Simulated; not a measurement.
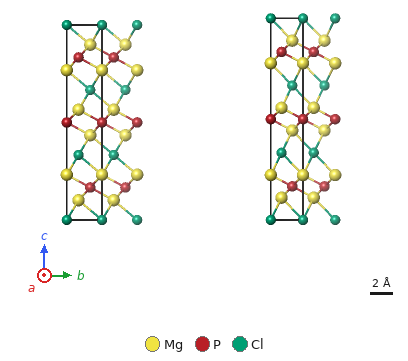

Two geometries of a crystal of Mg₂PCl (a generated structure, set up in R-3m) (coarse preliminary run), drawn at one scale. One is the start of a relaxation, the other its converged end. A ball-and-stick model of the conventional cell (3 times the calculation's cell), repeated 1 × 2 × 1 with one cell outlined, seen along the a axis. Lengths and directions refer to the drawn axes.

Level of theory: DFT PBEsol, scalar-relativistic, plane waves, PAW. Settings: plane-wave cutoff 420 eV; k-point mesh 6 × 6 × 6; occupations gaussian; smearing width 0.1 eV; no spin polarisation; cell and atoms relaxed; force threshold 0.05 eV/Å; at most 80 steps.

**Which geometry has the lower energy?**

The left one is the relaxed one. The largest moves relative to the cell, 0.17 Å, are those of Mg atoms. Cl and P stay in place. The drawn cell changes as follows: a = b 3.532 → 3.859 Å (+9.3 %), c 19.149 → 18.521 Å (−3.3 %); the volume changes by +15.5 %. Some distances before and after: Mg–P 2.305 → 2.537 Å, Cl–Mg 2.939 → 2.911 Å. Among the angles between lasting bonds that change: Mg–Cl–Mg 106.1° → 97.0°, Mg–Cl–Mg 73.9° → 83.0°, Cl–Mg–Cl 73.9° → 83.0°. The space group stays R-3m (No. 166). After 4 accepted moves (5 points after the start) the energy has fallen by 1.233 eV per cell of the calculation. The largest force component goes from 2.9 to 0.035 eV/Å. The pressure goes from 18.80 to −0.02 GPa. At 1 point the geometry stayed and the basis and grid were re-selected for the new cell (energy shift of 3.8 meV per cell of the calculation at most each time).

The PBEsol cell relaxation behind this (4 atoms in its input) took 14 s of wall time on one thread (processor not recorded). The program was a development build.
